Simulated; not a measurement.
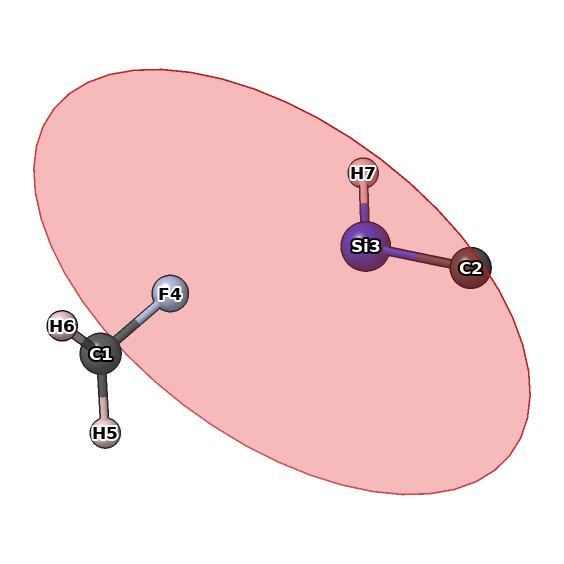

A disc through the centre of mass is drawn in. Depth is shown by fading: the farther an atom, the more it takes the colour of the background. The computed structure is the end point of a PBE-D4/def2-SVP optimisation. No frequency run is at hand to confirm it as a minimum.

**Is the plane of the disc a mirror plane of the structure?**

No. The point group is Cs, with 1 mirror plane, and this plane isn't one of its mirror planes.

The calculation behind this (7 atoms in its input) took 36 s of wall time on 2 threads of Arm Neoverse V1. The host was shared with other jobs. The program was a development build.
